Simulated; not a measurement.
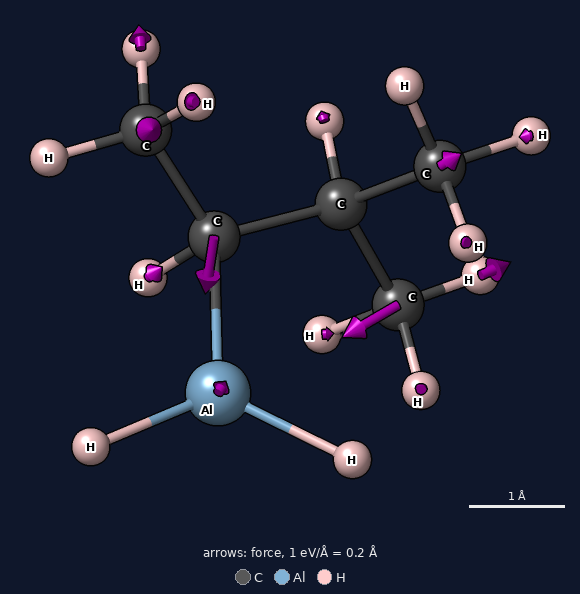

Starting geometry of C$_{5}$H$_{13}$Al with the computed forces as purple arrows. The picture is a ball-and-stick view, seen at a tilt.

The run was meant to prepare an end point of a later path (hydrogen shift) calculation, from a guessed geometry; whether the relaxed structure still is that end point isn't judged here.

These are results of an electronic-structure code, RKS PBE/6-31G*, not measurements.

Input
```yaml
crystal:
  periodic: [false, false, false]
  atoms:
    - { symbol: C, position_ang: [-0.7743, -1.8615, 0.3881] }
    - { symbol: C, position_ang: [0.2356, -0.8451, -0.1563] }
    - { symbol: C, position_ang: [1.3025, -0.6196, 0.8874] }
    - { symbol: C, position_ang: [-0.3295, 0.4882, -0.6753] }
    - { symbol: C, position_ang: [0.5987, 1.3324, -1.4686] }
    - { symbol: Al, position_ang: [-1.3293, 1.6314, 0.7285] }
    - { symbol: H, position_ang: [-1.5805, -1.9873, -0.3869] }
    - { symbol: H, position_ang: [-1.2622, -1.4061, 1.2914] }
    - { symbol: H, position_ang: [-0.3519, -2.7792, 0.6566] }
    - { symbol: H, position_ang: [0.7213, -1.3439, -1.0013] }
    - { symbol: H, position_ang: [1.7667, -1.5962, 1.2187] }
    - { symbol: H, position_ang: [0.9452, -0.1275, 1.828] }
    - { symbol: H, position_ang: [2.1075, 0.0295, 0.4781] }
    - { symbol: H, position_ang: [-1.238, 0.2163, -1.3672] }
    - { symbol: H, position_ang: [0.0632, 2.1548, -1.9584] }
    - { symbol: H, position_ang: [1.1145, 0.7677, -2.2102] }
    - { symbol: H, position_ang: [1.371, 1.8078, -0.7756] }
    - { symbol: H, position_ang: [-2.0906, 2.9731, 0.3085] }
    - { symbol: H, position_ang: [-1.3118, 1.1609, 2.271] }
basis:
  gaussian: { orbitals: "6-31G*" }
hamiltonian:
  xc: pbe
relax:
  f_tol: 0.02
  max_steps: 50
```

Command:
```bash
dft run input.yaml --threads 2 --pin off --max-ram 3072MiB --backend cpu --events-out ev --progress --plain --runs-dir out
```

Question: What follows when this structure is relaxed?

Answer: It isn't relaxed: the largest force vector, on C1, is 3.75 eV/Å. The final displacements follow the starting forces only in part (cosine between the two patterns 0.39). The energy falls by 0.404 eV in 6 geometry steps. The largest force component goes from 3.4 to 0.012 eV/Å. The atom that moves furthest after the best rigid fit is H19 (0.13 Å). Largest moves by element: H 0.13 Å, Al 0.07 Å, C 0.06 Å. Among the contacts that change: C4–Al6 2.068 → 1.998 Å, C4–C5 1.484 → 1.547 Å, C4–H14 1.174 → 1.114 Å, C1–H9 1.045 → 1.104 Å. Among the angles between lasting bonds that change: C4–Al6–H19 118.9° → 125.3°, C1–C2–C4 116.9° → 111.1°, Al6–C4–H14 98.9° → 103.3°.

Cost: the PBE/6-31G* relaxation behind this (19 atoms in its input) took 30 s of wall time on 2 threads of Arm Neoverse V1, with a peak memory of 0.18 GiB. The host was shared, and the program was a development build.
